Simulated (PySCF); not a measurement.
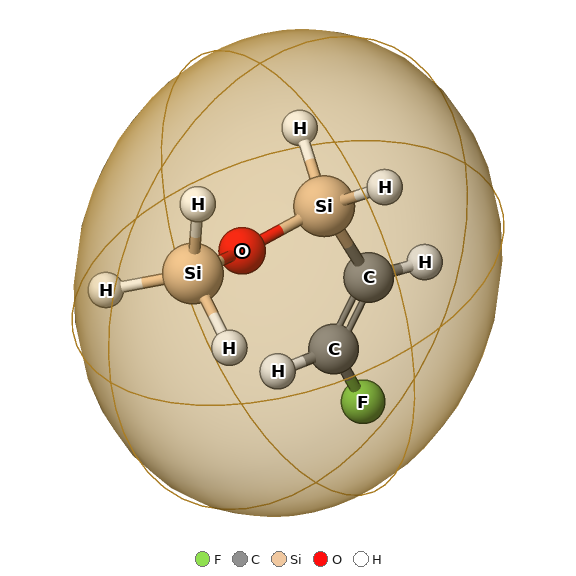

The ellipsoid shows the static dipole polarisability: its half-axes are proportional to the principal values. The geometry was computed by an optimisation with PBE0-D3(BJ)/def2-SVP. No frequency run is at hand to confirm it as a minimum. Computed with PBE0/def2-TZVP (PySCF 2.14.0).

How large and how anisotropic is the polarisability?

Principal values 63.1, 79.7, 88.6 bohr³; mean 77.1 bohr³ (11.43 Å³); anisotropy 22.5 bohr³, so the longest axis is 1.40 times the shortest.

Time and hardware: the TDDFT PBE0/def2-TZVP run behind this (13 atoms in its input) took 42 s of wall time on one thread of Arm Neoverse V1, with a peak memory of 0.9 GiB. The host was shared, so the time is rough.
